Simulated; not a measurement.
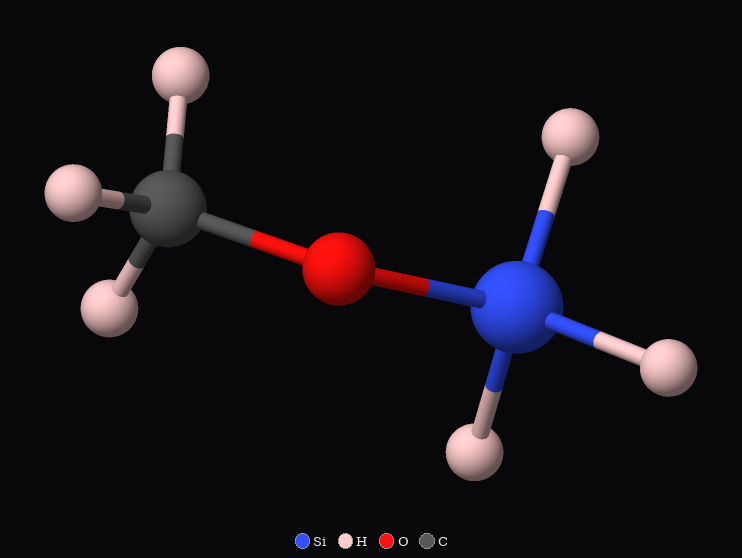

Sticks follow a distance rule. Harmonic vibrations computed with RKS PBE0-D4/def2-TZVP at a stationary point of the same level.

Minimum or transition state?

Answer. A minimum: no imaginary frequency, and the lowest mode lies at 100 cm⁻¹.

How many vibrational modes are there, and where do they lie?

Answer. 21 modes: 100, 131, 215, 715, 723, 787, 940, 955, 978, 1154, 1182, 1216, 1482, 1495, 1497, 2200, 2205, 2259, 3010, 3070, 3121 cm⁻¹.

Timing: a run of the PBE0-D4/def2-TZVP vibrational analysis behind this (9 atoms in its input) took 24 s of wall time on 8 threads of Arm Neoverse V1. The host was shared, and the program was a development build.
